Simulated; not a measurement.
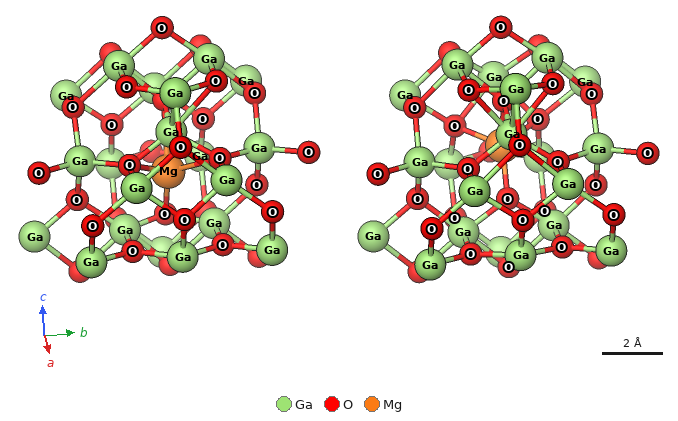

Two geometries of a defect cell of composition Ga48O72Mg, drawn at one scale. One is the start of a relaxation, the other its converged end. Style: ball-and-stick. Shown: the atoms within 5.0 Å of the atom that moves most (axes of the cell of the calculation (origin shifted)), from a free direction.

All numbers below come from an electronic-structure code, DFT, PBEsol, PAW, plane waves. Set-up: plane-wave cutoff 420 eV; k-point mesh 1 × 1 × 1; mesh shifted by (0.25, 0.25, 0.25); no spin polarisation; atoms relaxed in a fixed cell; force threshold 0.03 eV/Å; at most 80 steps.

**Which of the two is the end point?**

The right one is the relaxed one. The atoms of the start lie slightly off their symmetric places, so part of the fall in energy undoes that. The atom that moves furthest is the Mg atom (1.22 Å along [−3 0 1]). By element the largest moves are Mg 1.22 Å, O 1.06 Å, Ga 0.43 Å. The cell stays as it was. Among the contacts that change: Mg–O 3.067 → 1.994 Å, O–O 1.708 → 2.509 Å, Mg–O 2.288 → 3.066 Å, Ga–Mg 2.017 → 2.775 Å. New bonds form, among them: Mg–O (3.05 → 1.99 Å), Mg–O (3.07 → 1.99 Å). Bonds break, among them: Mg–O (2.29 → 3.07 Å), Mg–O (2.35 → 3.07 Å). Bond angles that change, for instance: Ga–O–Mg 55.3° → 92.5°, O–Ga–O 136.8° → 172.6°, Ga–O–Mg 86.6° → 120.0°. The energy falls by 12.673 eV per cell of the calculation in 13 geometry steps. Largest force component: 15 eV/Å at the start, 0.0052 eV/Å at the end.

Cost: the PBEsol relaxation behind this (121 atoms in its input) took 16 s of wall time on one NVIDIA GB200 GPU, with 8 threads of Arm Neoverse V2. The command was `dft run in.yaml --threads 8 --pin off --max-ram 118750MiB --runs-dir r --events-out ev --progress --plain --backend cuda --devices 0, --max-vram 170GiB`. The host was shared, and the program was a development build.
